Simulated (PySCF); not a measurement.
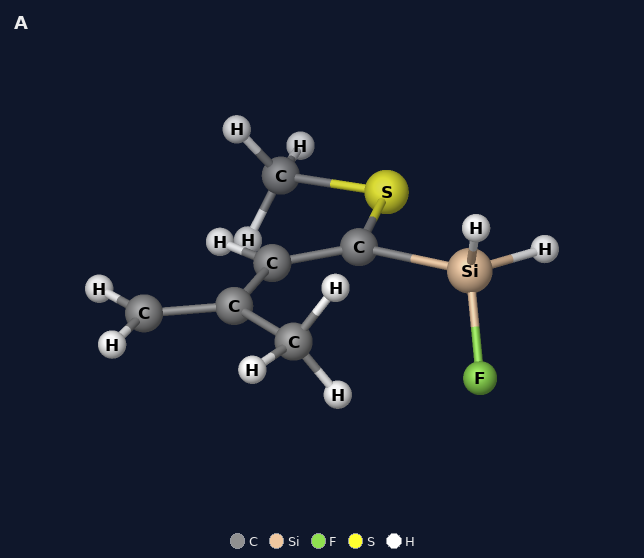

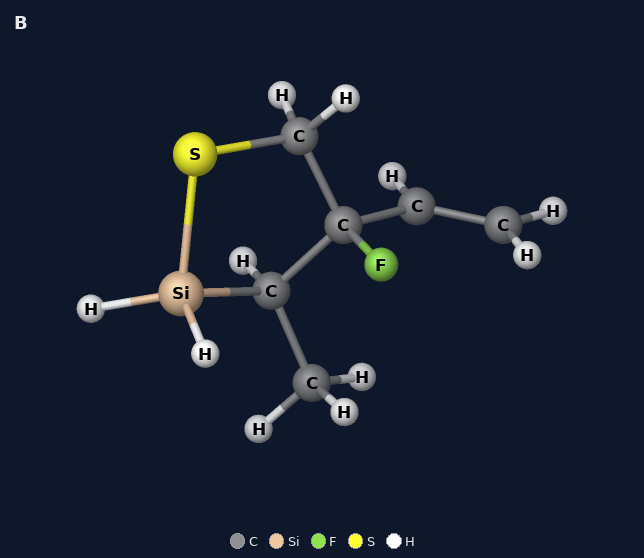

2 stationary structures of one formula. Geometries: GFN2-xTB. Electronic energies: PBE0/pcSseg-1 (PySCF 2.14.0), without zero-point energy. No frequency run is at hand to confirm each as a minimum. Each is one conformer, not always the lowest.

Are they conformers, stereoisomers or constitutional isomers?

Answer. They are constitutional isomers of C6H11FSSi: A `C=C(C)/C=C(\[SiH2]F)SC`, B `C=C[C@@]1(F)CS[SiH2][C@@H]1C`.

Which is lowest in energy, and by how much?

Answer. A is lowest; B lies 2.9 kcal/mol above it.

The geometry is semi-empirical. Around Si such bond lengths and angles can be off by a tenth of an ångström or more and by several degrees, and values that hang on the shape move with them.

Run times: of two timed runs behind this (PBE0/pcSseg-1 NMR shielding; inputs of 20 atoms), the shorter took 86 s of wall time and the longer 89 s, on one thread of Arm Neoverse N1. The hosts were shared with other jobs, which can slow a run.
